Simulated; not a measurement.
# C4H5: rigid scan of one bond length, by script

Aim: a rigid scan of one bond length, for C4H5, run from a script. SMILES: C#CC[CH2].

Program: an electronic-structure code through its Python package. Level of theory: CAM-B3LYP/6-31G*. These are calculated values, not measurements.

## (1) The system

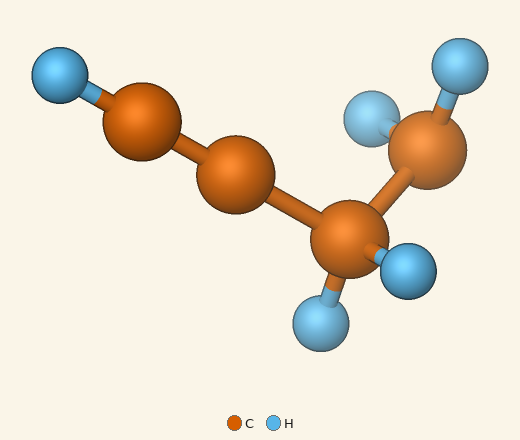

The starting structure, viewed from a chosen angle; carbon orange, hydrogen blue.

The script holds or builds the structure itself.

## (2) The code

c4h5_scan.py

```python
"""Potential curve of C4H5 along one bond."""

import dft as az
from ase import Atoms
import matplotlib.pyplot as plt
import numpy as np


def main() -> None:
    atoms = Atoms(["C", "C", "C", "C", "H", "H", "H", "H", "H"], positions=[
        (1.9981, 0.2331, -0.3481),
        (0.8719, -0.1746, -0.2106),
        (-0.498, -0.6718, -0.0436),
        (-1.4279, 0.4551, 0.3809),
        (2.9867, 0.5912, -0.4688),
        (-0.5067, -1.4683, 0.7292),
        (-0.8518, -1.0999, -1.0046),
        (-1.4601, 1.2534, -0.3915),
        (-1.1121, 0.8819, 1.3571),
    ])
    mol = az.Crystal.molecule_from_ase(atoms)

    symbols = [site.symbol for site in mol.cartesian_sites]
    start = np.array([site.position_ang for site in mol.cartesian_sites])
    axis = (start[7] - start[3]) / np.linalg.norm(start[7] - start[3])
    moving = [7]
    lengths, energies = [0.978, 1.022, 1.067, 1.111, 1.156, 1.2, 1.245, 1.311], []
    for length in lengths:
        xyz = start.copy()
        xyz[moving] += (length - np.linalg.norm(start[7] - start[3])) * axis
        point = az.Crystal.molecule()
        for symbol, xyz in zip(symbols, xyz):
            point = point.atom(symbol, xyz.tolist())
        base = point.calculation().basis(gaussian="6-31G*").functional("cam_b3lyp").spin("collinear", total=1)
        report = base.run(threads=1, backend="cpu").report
        energies.append(report["free_energy_ev"])
        print(f"r = {length:6.3f} A  E = {energies[-1]:.5f} eV  <S^2> = {abs(report['mean_field']['state']['spin_squared']):.3f}")

    # quartic fit about the minimum
    fit = np.polynomial.Polynomial.fit(lengths, np.array(energies) - min(energies), 4).convert()
    roots = [r.real for r in fit.deriv().roots() if abs(r.imag) < 1e-9 and fit.deriv(2)(r.real) > 0]
    r_e = min(roots, key=lambda r: abs(r - lengths[int(np.argmin(energies))]))
    print(f"minimum of the fit at {r_e:.4f} A, force constant {fit.deriv(2)(r_e):.2f} eV/A^2")
    plt.figure(figsize=(4.5, 3))
    plt.plot(lengths, np.array(energies) - min(energies), "o-")
    plt.xlabel("bond length (A)")
    plt.ylabel("E - E(min) (eV)")
    plt.tight_layout()
    plt.savefig("scan.png", dpi=100)


if __name__ == "__main__":
    main()
```

## (3) Launch

On the command line:

```
> python c4h5_scan.py
```

Log:

```text
r =  0.978 A  E = -4222.45404 eV  <S^2> = 0.753
r =  1.022 A  E = -4222.63764 eV  <S^2> = 0.753
r =  1.067 A  E = -4222.72264 eV  <S^2> = 0.753
r =  1.111 A  E = -4222.72758 eV  <S^2> = 0.753
r =  1.156 A  E = -4222.67090 eV  <S^2> = 0.753
r =  1.200 A  E = -4222.56914 eV  <S^2> = 0.753
r =  1.245 A  E = -4222.42912 eV  <S^2> = 0.753
r =  1.311 A  E = -4222.17677 eV  <S^2> = 0.754
minimum of the fit at 1.0917 A, force constant 34.67 eV/A^2
```

It took 47 s on 1 thread of AMD EPYC 7R43 (Zen 3), shared host; peak memory 0.28 GiB.

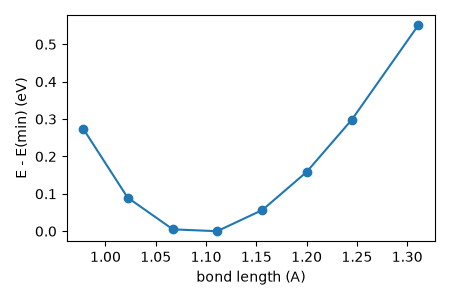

The script's own figure, scan.png.

Lines on the test bed's own set-up are left out of the output.

## (4) Run by run

The 8 runs, in the order started:

| run | distance (Å) | energy from run 4 (eV) | <S²> | SCF cycles | CPU time (s) |
| --- | --- | --- | --- | --- | --- |
| 1 | 0.98 | 0.2735 | 0.75 | 23 | 5.9 |
| 2 | 1.02 | 0.0899 | 0.75 | 21 | 5.9 |
| 3 | 1.07 | 0.0049 | 0.75 | 23 | 5.9 |
| 4 | 1.11 | 0.0000 | 0.75 | 24 | 4.9 |
| 5 | 1.16 | 0.0567 | 0.75 | 24 | 5.8 |
| 6 | 1.20 | 0.1584 | 0.75 | 23 | 6.3 |
| 7 | 1.25 | 0.2985 | 0.75 | 23 | 4 |
| 8 | 1.31 | 0.5508 | 0.75 | 23 | 4.3 |

## (5) What came out

| quantity | value |
| --- | --- |
| bond length at the fit's minimum | 1.0917 Å |
| runs compared | 8 |
| range of energy | 0.551 eV |
| lowest point, distance (Å) | 1.11 |

What this shows: The lowest point, at 1.11, lies inside the range. The ends stand 0.274 and 0.551 eV above it. The distance scanned is the script's pair 3, 7. Notes:
- The rest of the molecule is held rigid at a force-field or estimated start geometry, and the basis set is modest; single-reference methods fail as a bond breaks.
- The species is open-shell (spin multiplicity 2).
